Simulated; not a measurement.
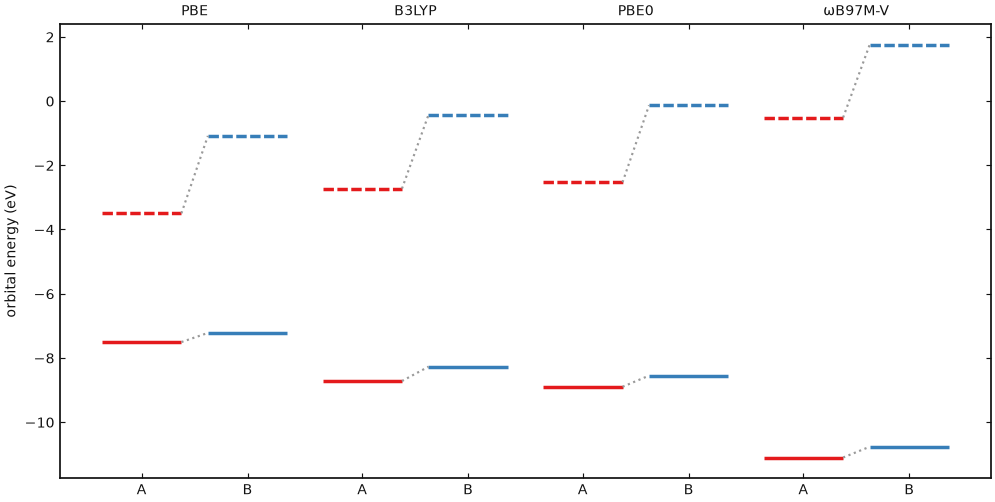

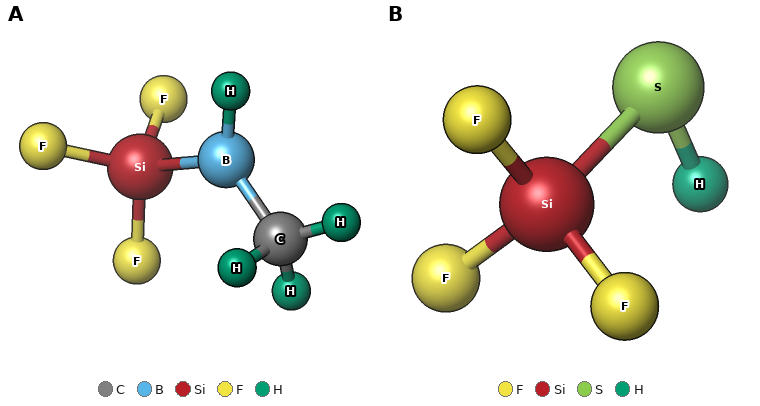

One change: A, CH₄BF₃Si (SMILES CB[Si](F)(F)F), becomes B, SiHSF₃ (SMILES F[Si](F)(F)S). CH₄B (bound through B) on Si is replaced by SH. HOMO (solid) and LUMO (dashed) computed in def2-TZVPP at PBE0-D4/def2-TZVP geometries, both minima by their frequencies, gas phase. Empty levels above zero depend strongly on the basis.

**What does the change do to HOMO and LUMO?**

PBE: the HOMO rises by 0.28 eV, the LUMO rises by 2.41 eV, and the separation goes from 4.01 to 6.13 eV. B3LYP: the HOMO rises by 0.45 eV, the LUMO rises by 2.29 eV, and the separation goes from 5.99 to 7.84 eV. PBE0: the HOMO rises by 0.35 eV, the LUMO rises by 2.39 eV, and the separation goes from 6.37 to 8.42 eV. ωB97M-V: the HOMO rises by 0.33 eV, the LUMO rises by 2.26 eV, and the separation goes from 10.59 to 12.51 eV.

**Do the functionals agree on the effect?**

They agree on the direction for both levels; the HOMO shift lies between 0.28 and 0.45 eV and the LUMO shift between 2.26 and 2.41 eV, while the separations themselves differ by up to 6.6 eV between functionals.
